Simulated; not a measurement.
## TiCdSe3 (model cell, started as cubic perovskite with Ti in the octahedra): phonon inputs changed

Aim: a phonon run on TiCdSe3 (model cell, started as cubic perovskite with Ti in the octahedra) at the usual settings, then tests of other inputs against it.

Calculated with an electronic-structure code; DFT PBE, scalar-relativistic, plane waves, PAW.

The structure was built from a prototype and need not be the compound's stable phase.

**1. The starting structure**

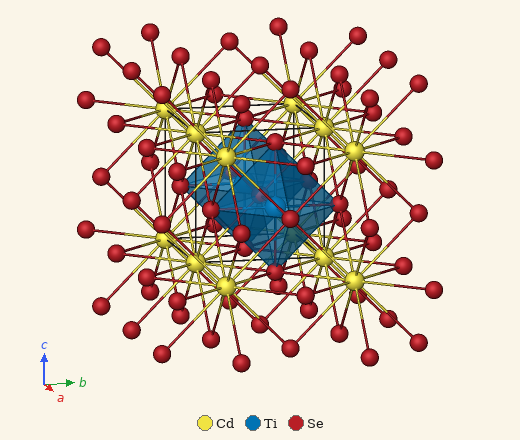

The starting structure, seen slightly off an axis (cadmium yellow, titanium blue, selenium red). 2×1×1 cells are drawn. Some periodic images of atoms are drawn too.

Coordinates:

```cif
data_structure
_symmetry_space_group_name_H-M 'Pm-3m'
_symmetry_Int_Tables_number 221
_cell_length_a 4.9774
_cell_length_b 4.9774
_cell_length_c 4.9774
_cell_angle_alpha 90.000
_cell_angle_beta 90.000
_cell_angle_gamma 90.000
_cell_volume 123.31
loop_
_atom_site_label
_atom_site_type_symbol
_atom_site_symmetry_multiplicity
_atom_site_Wyckoff_symbol
_atom_site_fract_x
_atom_site_fract_y
_atom_site_fract_z
_atom_site_occupancy
Cd1 Cd 1 a 0.00000 0.00000 0.00000 1
Ti1 Ti 1 b 0.50000 0.50000 0.50000 1
Se1 Se 3 c 0.50000 0.50000 0.00000 1
```

**2. Linear response at the zone centre**

The cell comes from relaxations at this level that are not shown. The zone centre comes first: it holds the modes that light can see, as far as symmetry allows. No field response is asked, since the mesh shows no gap.

input.yaml

```yaml
crystal:
  lattice:
    - [4.9773704866, 0.0, 0.0]
    - [0.0, 4.9773704866, 0.0]
    - [0.0, 0.0, 4.9773704866]
  atoms:
    - { symbol: Cd, position: [0.0, 0.0, 0.0] }
    - { symbol: Ti, position: [0.5, 0.5, 0.5] }
    - { symbol: Se, position: [0.5, 0.5, 0.0] }
    - { symbol: Se, position: [0.5, 0.0, 0.5] }
    - { symbol: Se, position: [0.0, 0.5, 0.5] }
kpoints:
  mp_grid: { grid: [8, 8, 8] }
hamiltonian:
  xc: pbe
scf:
  occupations: { method: methfessel_paxton, width: 0.2 }
output:
  eigenvalues: true
phonons:
  method: dfpt
```

Command:

```
> dft run input.yaml --threads 8 --pin off --max-ram 14336MiB --backend cpu --events-out ev --progress --plain --runs-dir out
```

Numbers of over 12 decimals in the logs are rounded to 6 here.

Output:

```text
zone centre: on kpoints.mp_grid the ground state, and the responses unless they are solved on pairs of k-points, stand on 125 of the mesh's 512 k-points, reduced under 8 symmetry operations, with k and −k counted as one. Each operation leaves every solved displacement unchanged or reverses it
Engine: dft, aarch64-unknown-linux-gnu
Pseudopotentials: kind: paw
Pseudopotential: Cd, paw, valence charge 20, recommended cutoff 420 eV (normal), Cd.paw
Pseudopotential: Ti, paw, valence charge 12, recommended cutoff 420 eV (normal), Ti.paw
Pseudopotential: Se, paw, valence charge 16, recommended cutoff 420 eV (normal), Se.paw
Functional definition: PBE
  parameter kappa = 0.804
  parameter beta = 0.066725
  exchange = pbe_x(kappa = kappa, mu = beta*pi^2/3)
  correlation = pbe_c(beta = beta)
Crystal: 5 atoms, lattice volume = 123.310 Å³
Basis set: ecut = 420 eV, 2469 PW (Γ), exchange–correlation on 72×72×72 points (8 copies of the dense FFT grid, shifted against one another)
Bands: 48, of which v1, the nominal top of the filled ones, is band 40 counted from 1 (39 counted from 0)
Symmetry: 48 space group operations
k-points: 125 of 512 (irreducible under 8 space group operations)
Non-local potential: Cd, projectors of the file, l = 0: 3, l = 1: 2, l = 2: 2, l = 3: 1
Non-local potential: Ti, projectors of the file, l = 0: 3, l = 1: 2, l = 2: 3, l = 3: 1
Non-local potential: Se, projectors of the file, l = 0: 2, l = 1: 2, l = 2: 3, l = 3: 1
PAW form: soft (Blöchl's): semilocal exchange-correlation on the pseudo side does not see the compensation charge
PAW one-centre angular grid: Cd, 590 points (default); XC on 64 Gauss nodes
PAW one-centre angular grid: Ti, 590 points (default); XC on 64 Gauss nodes
PAW one-centre angular grid: Se, 590 points (default); XC on 64 Gauss nodes
Initial density: superposition of atomic densities (neutral atoms: chi_scale 0, normalization atom), corrected by the library's trained network
Initial wavefunctions: pseudopotential atomic-orbital guess
Functional: x = pbe(κ = 0.804, μ = 0.219515), c = pbe(β = 0.066725)
SCF iter   1: F=—  HF=-27163.225868 eV  |F-HF|=—  |Δ(HF+E_count)|=         —  Δρ=1.46e-3  dr2=1.49e-3  ethr=1.77e-3  ⟨swp⟩=5.8  Hψ=20142  notcnv=0
preconditioner: auto → LDOS  [metal: Δε(μ)=0.052 eV  Ē_g=8.365 eV  σ=0.200 eV  W_gap=0.22  n_scr=32 (ndim 8)  ℏωp=19.5 eV  f_vac=0.024  D(μ)=3.05/eV (n_scr^D=18)  β→1.0]
SCF iter   2: F=—  HF=-27163.228356 eV  |F-HF|=—  |Δ(HF+E_count)|=   2.49e-3  S|Δr|=    0.00e0  Δρ=8.20e-4  dr2=5.79e-4  ethr=1.86e-6  ⟨swp⟩=2.2  Hψ=12081  notcnv=0
SCF iter   3: F=—  HF=-27163.228218 eV  |F-HF|=—  |Δ(HF+E_count)|=   1.37e-4  S|Δr|=    0.00e0  Δρ=3.11e-4  dr2=1.12e-4  ethr=7.24e-7  ⟨swp⟩=2.0  Hψ=10669  notcnv=0
SCF iter   4: F=—  HF=-27163.228194 eV  |F-HF|=—  |Δ(HF+E_count)|=   2.40e-5  S|Δr|=    0.00e0  Δρ=5.20e-5  dr2=3.65e-6  ethr=1.40e-7  ⟨swp⟩=2.0  Hψ=10068  notcnv=0
SCF iter   5: F=—  HF=-27163.228188 eV  |F-HF|=—  |Δ(HF+E_count)|=   6.43e-6  S|Δr|=    0.00e0  Δρ=1.83e-5  dr2=6.00e-7  ethr=4.56e-9  ⟨swp⟩=2.0  Hψ=7553  notcnv=0
SCF iter   6: F=—  HF=-27163.228188 eV  |F-HF|=—  |Δ(HF+E_count)|=   2.50e-7  S|Δr|=    0.00e0  Δρ=1.55e-5  dr2=4.72e-7  ethr=7.50e-10  ⟨swp⟩=2.3  Hψ=8469  notcnv=0
SCF iter   7: F=—  HF=-27163.228188 eV  |F-HF|=—  |Δ(HF+E_count)|=   4.83e-8  S|Δr|=    0.00e0  Δρ=3.53e-6  dr2=3.29e-8  ethr=5.90e-10  ⟨swp⟩=1.7  Hψ=6261  notcnv=0
SCF iter   8: F=—  HF=-27163.228188 eV  |F-HF|=—  |Δ(HF+E_count)|=  2.91e-10  S|Δr|=    0.00e0  Δρ=6.01e-7  dr2=6.76e-10  ethr=4.11e-11  ⟨swp⟩=2.3  Hψ=7823  notcnv=0
SCF iter   9: F=—  HF=-27163.228188 eV  |F-HF|=—  |Δ(HF+E_count)|=  1.46e-10  S|Δr|=    0.00e0  Δρ=2.62e-7  dr2=1.71e-10  ethr=1.00e-12  ⟨swp⟩=2.0  Hψ=10118  notcnv=0
SCF iter  10: F=—  HF=-27163.228188 eV  |F-HF|=—  |Δ(HF+E_count)|=  5.09e-11  S|Δr|=    0.00e0  Δρ=7.72e-8  dr2=1.02e-11  ethr=1.00e-12  ⟨swp⟩=2.3  Hψ=8946  notcnv=0
SCF iter  11: F=-27163.228188 eV  HF=-27163.228188 eV  |F-HF|=7.28e-12  |Δ(HF+E_count)|=  7.28e-12  S|Δr|=    0.00e0  Δρ=2.51e-8  dr2=8.70e-13  ethr=1.00e-12  ⟨swp⟩=8.1  Hψ=26028  notcnv=0
SCF 1 converged in 11 iterations: F = -27163.228188 eV  dr2 = 8.70e-13
  greatest PAW one-centre occupation: 1.000 electrons in one spin orbital (limit 2), on the Cd atom at site 0 (counted from 0), in its partial waves of l = 0
DFPT response loops at Γ: preconditioner auto → Kerker (q_TF=auto, 2.538 Å⁻¹) (partly filled bands, converged f_vac=0.024); β = 1.00, the filter's whole step (`scf.mixing.beta` (0.50) is not read by the response loops under this deck's `scf.mixing.preconditioner`; to damp them name `kerker` or `kerker_dos`, under which they read `scf.mixing.beta`, and type it under 1.00, their step now; both keys bind the ground state too); Broyden in place of MSR1
SCF converged after 11 iterations
Stability not checked: this state was not tested for a lower state beside it, because cold or Methfessel-Paxton smearing, or corrected tetrahedra, fill the levels in a way that the test cannot read (fill_not_monotonic; see scf.lower_state_search)
Free energy (F): -27163.228188 eV
Harris-Foulkes:  -27163.228188 eV  (|F-HF|=7.28e-12)
Internal energy: -27163.230923 eV  (E = F + TS)
E sigma→0 (E₀):  -27163.228872 eV
Entropy (-TS):   0.002735 eV (0.547 meV/atom)
Fermi energy:    8.660689 eV
--- Per-component energies (eV) ---
  E_band       = -1828.943320
  E_kinetic    = 1131.475108
  E_local      = -11645.660773  (includes V_loc(G=0)·N_el)
  E_nonlocal   = -1746.856804
  E_hartree    = 5561.484851
  E_xc         = -585.205453
  E_vxc        = -635.831643  (∫ρ·V_xc dr)
  E_paw        = -10865.005482  (= ΣΔE_a)
  E_vpaw       = -55.037314  (= ΣTr[D̂ρ^β])
  E_aug_tail   = -0.001571  (compensation charges beyond the density's cutoff)
  E_ewald      = -9013.460799
  E_smearing   = 0.002735  (= −TS)
  E_closure    = 0.000000  (closes the sum)
  Σ components = -27163.228188   (vs F -27163.228188, Δ=0.00e0)
--- Band table (eV; the first three rows and the last of 125) ---
  k-point 0: bands = [... 36 lower, 7.6985, 7.6985, 8.3828, 8.3828, 8.3828, 8.7131, 8.7131, 8.7131, ... 4 higher]
  k-point 1: bands = [... 36 lower, 7.4199, 7.6302, 8.2146, 8.2146, 8.2505, 8.7163, 9.1810, 9.1810, ... 4 higher]
  k-point 2: bands = [... 36 lower, 6.8606, 7.4769, 8.2160, 8.2160, 8.7233, 8.7241, 9.7617, 9.7617, ... 4 higher]
  k-point 124: bands = [... 36 lower, 5.3079, 7.0575, 9.1754, 9.1754, 9.1754, 10.2322, 10.2322, 10.2322, ... 4 higher]
--- Phonons (Γ-DFPT): 4 representative perturbations + reference, on 125 of 512 k-points (Σ response iterations 12) ---
  k mesh reduced under 8 symmetry operations, with k and −k counted as one. Each operation leaves every solved displacement unchanged or reverses it
  ASR residual: 1.117e-4 → 0.000e0 eV/Å²; symmetrization residual: 9.052e-6 eV/Å²
  ASR residual per site (eV/Å²): 1.12e-4 3.30e-5 2.40e-5 2.40e-5 2.40e-5
  Γ frequencies (cm⁻¹): -125.83 -125.83 -125.83 -76.69 -76.69 -76.69 -44.49 -44.49 -44.49 0.00 0.00 0.00 201.11 201.11 201.11
  non-analytic LO–TO correction: not included (Born effective charges unavailable; polar crystals: no LO–TO splitting at Γ)
```

Wall time 45 s (8 threads of Arm Neoverse V2, shared host); peak memory 2.5 GiB.

This step gave:

```yaml
volume_per_atom: 24.66 Å³
gap_on_the_k_mesh: 0 eV
sum_rule_residual_before_enforcement: 1.12e-4 eV/Å²
point_group: m-3m
highest_optical_mode_at_the_zone_centre_no_lo_to_term: 201.1 cm⁻¹
lowest_optical_zone_centre_mode: -125.8 cm⁻¹
```

Patterns of degenerate modes are one choice out of their space. The modes at Γ (shares of kinetic energy by element, %) (negative means imaginary):

| mode | frequency (cm⁻¹) | symmetry | Cd % | Ti % | Se % |
| --- | --- | --- | --- | --- | --- |
| 1 | -125.8 | T1u | 2 | 62 | 36 |
| 2 | -125.8 | T1u | 2 | 62 | 36 |
| 3 | -125.8 | T1u | 2 | 62 | 36 |
| 4 | -76.7 | T2u | 0 | 0 | 100 |
| 5 | -76.7 | T2u | 0 | 0 | 100 |
| 6 | -76.7 | T2u | 0 | 0 | 100 |
| 7 | -44.5 | T1u | 69 | 13 | 18 |
| 8 | -44.5 | T1u | 69 | 13 | 18 |
| 9 | -44.5 | T1u | 69 | 13 | 18 |
| 10 | 0.0 | acoustic | 28 | 12 | 60 |
| 11 | 0.0 | acoustic | 28 | 12 | 60 |
| 12 | 0.0 | acoustic | 28 | 12 | 60 |
| 13 | 201.1 | T1u | 0 | 14 | 86 |
| 14 | 201.1 | T1u | 0 | 14 | 86 |
| 15 | 201.1 | T1u | 0 | 14 | 86 |

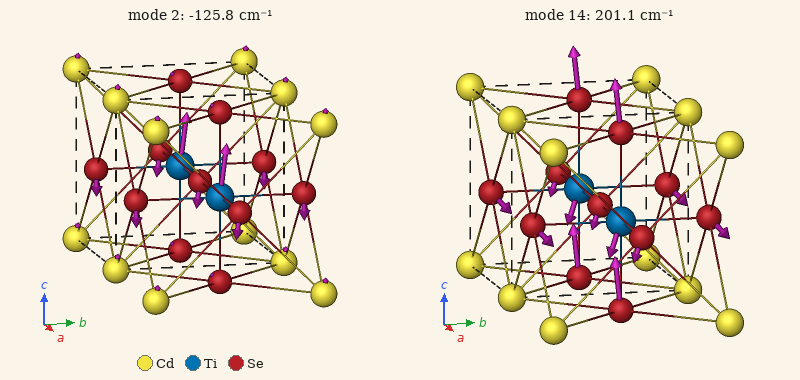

Displacement patterns of modes 2 and 14 at Γ; arrows are exaggerated. 2×1×1 cells are drawn. Some periodic images of atoms are drawn too.

Before it was imposed, the acoustic sum rule was missed by 1.1e-4 eV/Å². Small misses are needed for a sound result but don't prove that mesh and cutoff are converged. The lowest optical mode is imaginary, 125.8i cm⁻¹, so the energy falls along it.

**3. Response at finite wavevector**

Stability and thermal properties need the whole zone. Linear response on a 2×2×2 q mesh gives force constants as far as a supercell of that size would.

Changes to input.yaml since step 2:

```diff
@@ -21 +21,8 @@
   method: dfpt
+  qmesh: [2, 2, 2]
+  temperatures: { t_max: 1000, t_step: 50 }
+  qpath:
+    path:
+      - [[0.0, 0.0, 0.0], [0.0, 0.5, 0.0], [0.5, 0.5, 0.0], [0.0, 0.0, 0.0], [0.5, 0.5, 0.5], [0.0, 0.5, 0.0]]
+      - [[0.5, 0.5, 0.5], [0.5, 0.5, 0.0]]
+    npoints: 10
```

Output:

```text
[...]
Crystal: 5 atoms, lattice volume = 123.310 Å³
Basis set: ecut = 420 eV, 2469 PW (Γ), exchange–correlation on 72×72×72 points (8 copies of the dense FFT grid, shifted against one another)
Bands: 48, of which v1, the nominal top of the filled ones, is band 40 counted from 1 (39 counted from 0)
Symmetry: 48 space group operations
k-points: 35 of 512
[...]
SCF iter   1: F=—  HF=-27163.225981 eV  |F-HF|=—  |Δ(HF+E_count)|=         —  Δρ=1.46e-3  dr2=1.48e-3  ethr=1.77e-3  ⟨swp⟩=5.9  Hψ=5628  notcnv=0
[...]
SCF iter  10: F=-27163.228188 eV  HF=-27163.228188 eV  |F-HF|=0.00e0  |Δ(HF+E_count)|=  1.24e-10  S|Δr|=    0.00e0  Δρ=7.75e-8  dr2=8.05e-12  ethr=1.00e-12  ⟨swp⟩=7.3  Hψ=8774  notcnv=0
SCF 1 converged in 10 iterations: F = -27163.228188 eV  dr2 = 8.05e-12
[...]
iter 1 solved again at ethr=3.09e-7 eV; its pass at ethr=3.10e-3 eV (dr2=2.48e-4 eV) is discarded
SCF iter   1: F=—  HF=-27163.228199 eV  |F-HF|=—  |Δ(HF+E_count)|=         —  Δρ=7.34e-7  dr2=6.22e-10  ethr=3.09e-7  ⟨swp⟩=3.0  Hψ=9100  notcnv=0
eigensolver tolerance schedule: the retry pair's looser diagonalisation over-reported the residual by 398179.94 of it (diagonalisation noise at an unbounded share of the residual, at the tolerance the schedule requests for it); recorded, not acted on — ethr = c·dr2/N_el stays at c = 1.0e-1
[...]
SCF iter   2: F=—  HF=-27163.228188 eV  |F-HF|=—  |Δ(HF+E_count)|=   1.05e-5  S|Δr|=    0.00e0  Δρ=1.06e-6  dr2=1.38e-9  ethr=1.00e-12  ⟨swp⟩=3.6  Hψ=4563  notcnv=0
[...]
SCF iter   6: F=-27163.228188 eV  HF=-27163.228188 eV  |F-HF|=1.46e-11  |Δ(HF+E_count)|=  7.28e-12  S|Δr|=    0.00e0  Δρ=7.93e-8  dr2=8.56e-12  ethr=1.00e-12  ⟨swp⟩=1.6  Hψ=3526  notcnv=0
SCF 2 converged in 6 iterations: F = -27163.228188 eV  dr2 = 8.56e-12
phonons: the bands overlap, so this run is a metal and interpolates without the dipole-dipole term. If the crystal is really an insulator or semiconductor, its LO-TO splitting is missing
NSCF: frozen V_eff on 35 k-points
[...]
DFPT response loops at q = (0, 0, 0) (fractional): preconditioner auto → Kerker (q_TF=auto, 2.538 Å⁻¹) (partly filled bands, converged f_vac=0.024); β = 1.00, the filter's whole step (`scf.mixing.beta` (0.50) is not read by the response loops under this deck's `scf.mixing.preconditioner`; to damp them name `kerker` or `kerker_dos`, under which they read `scf.mixing.beta`, and type it under 1.00, their step now; both keys bind the ground state too); Broyden in place of MSR1
[...]
SCF converged after 10 iterations
[...]
Free energy (F): -27163.228188 eV
[...]
Internal energy: -27163.230923 eV  (E = F + TS)
E sigma→0 (E₀):  -27163.228872 eV
Entropy (-TS):   0.002735 eV (0.547 meV/atom)
Fermi energy:    8.660689 eV
[...]
--- Band table (eV; the first three rows and the last of 35) ---
  k-point 0: bands = [... 36 lower, 7.6985, 7.6985, 8.3828, 8.3828, 8.3828, 8.7131, 8.7131, 8.7131, ... 4 higher]
  k-point 1: bands = [... 36 lower, 7.4199, 7.6302, 8.2146, 8.2146, 8.2505, 8.7163, 9.1810, 9.1810, ... 4 higher]
  k-point 2: bands = [... 36 lower, 6.8606, 7.4769, 8.2160, 8.2160, 8.7233, 8.7241, 9.7617, 9.7617, ... 4 higher]
  k-point 34: bands = [... 36 lower, 5.3079, 7.0575, 9.1754, 9.1754, 9.1754, 10.2322, 10.2322, 10.2322, ... 4 higher]
--- Phonons (Γ-DFPT): 4 representative perturbations + reference (Σ response iterations 12) ---
  ASR residual: 8.631e-5 → 0.000e0 eV/Å²; symmetrization residual: 8.470e-6 eV/Å²
  ASR residual per site (eV/Å²): 8.63e-5 6.36e-5 5.39e-5 5.39e-5 5.39e-5
[...]
--- Phonons (arbitrary-q DFPT): 4 irreducible q on the 2×2×2 mesh ---
  q = [0.0000, 0.0000, 0.0000] (star 1, of the zone-centre solve; hermiticity 2.09e-6, symmetrization 6.23e-12): -125.83 -125.83 -125.83 -76.69 -76.69 -76.69 -44.49 -44.49 -44.49 -0.00 -0.00 -0.00 201.11 201.11 201.11
  q = [0.0000, 0.0000, -0.5000] (star 3, 9 solved perturbations in 975 linear systems a pass and spin channel, the states on 125 of 512 k-point pairs; hermiticity 1.73e-6, symmetrization 2.32e-12): -99.71 -99.71 -75.24 -39.49 -39.49 -33.96 -33.96 -24.82 37.06 51.31 51.31 209.63 209.63 209.88 214.01
[...]
sum rule: each row above includes the acoustic sum rule's correction from the zone centre's row sums; it moved no ω² by more than (0.60 cm⁻¹)²
  mesh force constants: q→R imaginary residual 4.20e-18; ASR residual 8.631e-5 → 0.000e0 eV/Å²; symmetrization residual 3.997e-15 eV/Å²
  interpolated dispersion: 62 rows × 15 modes
  density of states and harmonic sums: on the 14×14×14 q-mesh, interpolated from the force constants of a 2×2×2 supercell (no non-analytic term)
  largest difference from the sums on the solved wave vectors: F 4.59e-2 eV, S 7.37e-5 and C_V 1.67e-5 eV/K
  zero-point energy: 0.070251 eV/cell   skipped modes (ω ≤ 0): 846, of them read as no rigid motion or as one in doubt: 843 (6.951e0 modes/cell left out, lowest -125.83 cm⁻¹)   left out of the sums: 4.63e-1 of the cell's modes: C_V's classical limit lies that fraction below 3 k_B per atom; for a crystal, a wire or a layer, F and S can be off by more, and a phonons.interpolated_qmesh denser along its periods is the remedy for the sampling
```

It took 3.5 min on 8 threads; peak memory 2.2 GiB; 26 min of CPU time.

This step gave:

```
sum-rule residual before enforcement                    : 8.63e-5 eV/Å²
lowest frequency on the path                            : -125.8 cm⁻¹
highest frequency on the path or at a solved wavevector : 250.6 cm⁻¹
lowest mode on the q mesh (acoustic modes at Γ apart)   : -125.8 cm⁻¹
```

Frequencies (cm⁻¹) solved at each irreducible wavevector; negative means imaginary. Frequencies by wavevector, by row:

| q in reciprocal lattice units | star | mode 1 | mode 2 | mode 3 | mode 4 | mode 13 | mode 14 | mode 15 |
| --- | --- | --- | --- | --- | --- | --- | --- | --- |
| 0 0 0 | 1 | -125.8 | -125.8 | -125.8 | -76.7 | 201.1 | 201.1 | 201.1 |
| 0 0 -0.5 | 3 | -99.7 | -99.7 | -75.2 | -39.5 | 209.6 | 209.9 | 214 |
| 0 -0.5 -0.5 | 3 | -105.6 | -55.9 | -55.9 | -51.8 | 195.4 | 221.1 | 234.3 |
| -0.5 -0.5 -0.5 | 1 | -107.1 | -107.1 | -107.1 | -38 | 186.1 | 186.1 | 250.6 |

Symmetry leaves 4 wavevectors to solve. The lowest mode among them, the acoustic zeros apart, lies at Γ and is imaginary, 125.8i cm⁻¹, so the energy falls along it.

**4. Test: Anderson mixing at beta 1.5**

The change under test: Anderson mixing at beta 1.5. Strong mixing can keep the SCF from settling. Against the base run the input also has no q mesh and a cap on SCF iterations.

input.yaml, the sections that differ from step 3:

```yaml
scf:
  occupations: { method: methfessel_paxton, width: 0.2 }
  max_iter: 80
  mixing: { algorithm: anderson, beta: 1.5, ndim: 1, preconditioner: none }
phonons:
  method: dfpt
# crystal, kpoints, hamiltonian, output: as in step 3
```

Output:

```text
Error: invalid value for `scf.mixing.beta`: must be finite and in (0, 1]; got 1.5
```

It took 0.02 s on 8 threads; peak memory 0.031 GiB.

The input was rejected at the start.

The program's message: “Error: invalid value for `scf.mixing.beta`: must be finite and in (0, 1]; got 1.5”

The fault put into the input: mixing far too strong.

[end of part 1 of 2]

[Logs are printed without paths, hosts, clocks, repeated set-up lines and the standing remarks that a program may print on its own settings, such as how far it seeks lower states.]

[Hosts, paths, dates, database ids (printed as entryN), source tags and the programs' standing remarks are cut or masked in the printed files.]
